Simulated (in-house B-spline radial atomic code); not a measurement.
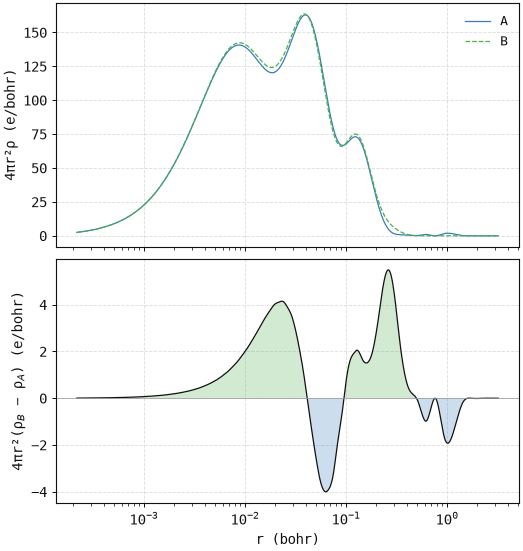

The uranium ion U⁷³⁺ was computed in two configurations: [Ar] 4p1 (4p1/2: 1); [Ne] 3s2 3p5 3d1 7p1 (3p1/2: 1, 3p3/2: 4, 3d3/2: 1, 7p3/2: 1). Level of theory: Dirac-Hartree-Fock, average of configuration, Fermi nucleus, basis-set limit. Computed with an in-house B-spline radial code.

The plot shows both radial densities and the radial density of run B less that of run A; on the logarithmic r axis, areas aren't charges.

Assign A and B and describe the change of the density.

A is [Ne] 3s2 3p5 3d1 7p1 (3p1/2: 1, 3p3/2: 4, 3d3/2: 1, 7p3/2: 1); B is [Ar] 4p1 (4p1/2: 1). B holds 1.0 electrons more than A where the difference is positive (most at r = 0.26 bohr) and 1.0 electrons fewer where it is negative (most at r = 0.063 bohr), with no net change. The energy of B less that of A is −5323 eV.

Run times: of two timed runs behind this, the shorter took 0.21 s of wall time and the longer 0.37 s, on one thread (processor not recorded).
